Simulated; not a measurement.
**Single-point calculation, with input and output: C2H6O2S**

C2H6O2S, SMILES CS(C)(=O)=O, computed with PBE0/STO-3G, RKS.

The geometry comes from this level: PBE0-D4/def2-TZVP.

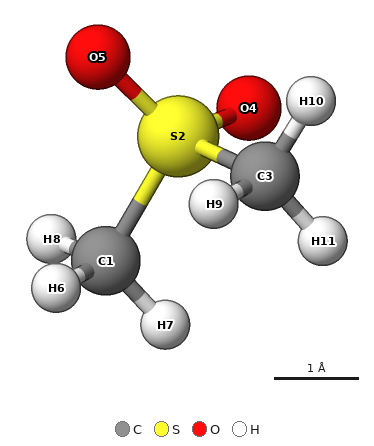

Fig. 1: The input geometry (ball-and-stick view, seen at a tilt; atoms are numbered from 1 in the order of the input). Bond lengths as drawn: C–H 1.09 Å, C–S 1.77 Å and O–S 1.44 Å.

### Input
```yaml
crystal:
  periodic: [false, false, false]
  atoms:
    - {symbol: C, position_ang: [-1.395080, 0.218240, 0.226770]}
    - {symbol: S, position_ang: [0.130930, 0.378630, -0.657560]}
    - {symbol: C, position_ang: [1.285050, -0.536410, 0.325900]}
    - {symbol: O, position_ang: [-0.013600, -0.299900, -1.915670]}
    - {symbol: O, position_ang: [0.519040, 1.761480, -0.622830]}
    - {symbol: H, position_ang: [-1.292500, 0.658370, 1.217690]}
    - {symbol: H, position_ang: [-1.678920, -0.831870, 0.280330]}
    - {symbol: H, position_ang: [-2.130180, 0.774970, -0.355220]}
    - {symbol: H, position_ang: [1.361640, -0.086370, 1.314720]}
    - {symbol: H, position_ang: [2.239660, -0.458440, -0.195310]}
    - {symbol: H, position_ang: [0.973950, -1.578680, 0.381180]}
basis:
  gaussian: {orbitals: STO-3G}
hamiltonian: {xc: {name: PBE0}}
output: {orbitals: {seedname: orbitals}}
```

Launch command:
```bash
dft run molecule.yaml --threads 1 --pin off --max-ram 3480MiB --events-out events.jsonl --progress --plain --runs-dir runs
```

### The program's output
```
Functional definition: PBE0
  name "PBE0"
  parameter a = 0.25
  parameter kappa = 0.804
  parameter beta = 0.06672455060314922
  exchange = (1 - a)*pbe_x(kappa = kappa, mu = beta*pi^2/3) + a*exact_x
  correlation = pbe_c(beta = beta)
470 factors; integrals over basis functions are off by at most 2.3e-5 eV
mean field evaluation 1: about -16869.3369 eV, gradient 5.4e1 eV
mean field evaluation 2: about -16843.6280 eV, gradient 1.1e2 eV
mean field evaluation 4: about -16879.1705 eV, gradient 2.5e0 eV
mean field evaluation 8: about -16879.1946 eV, gradient 3.2e-2 eV
mean field evaluation 16: about -16879.1946 eV, gradient 7.7e-6 eV
mean field -16879.19463631 eV, -620.2989617554 hartree, gradient 7.7e-6 eV, S^2 0.000000; 0 other end points of the search recorded, 0 dependent functions left out
reference -16879.19465224 eV, -620.2989623407 hartree; 25, 25 occupied and 10, 10 virtual orbitals, 470 factors
Total energy: -16879.19465224 eV, -620.2989623407 hartree
```

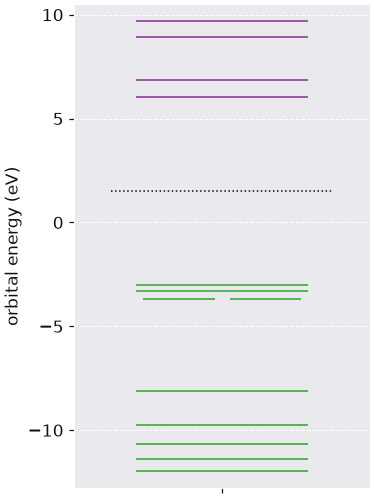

Fig. 2: Orbital energies near the frontier; the dotted line parts filled from empty levels, and levels within 0.02 eV of each other stand side by side. Highest filled −3.03 eV, lowest empty 6.01 eV, 9.04 eV apart.

### Results in brief

| quantity | value |
| --- | --- |
| outcome | converged |
| total energy | −620.298962 hartree |
| basis functions | 35 |
| SCF solution under orbital rotations | stable |
| HOMO | −3.03 eV |
| LUMO | 6.01 eV |
| hardware | 1 thread of Arm Neoverse V2, 24 GiB of memory available, shared host |
| wall time | 1.2 s |
| peak memory | 0.09 GiB |
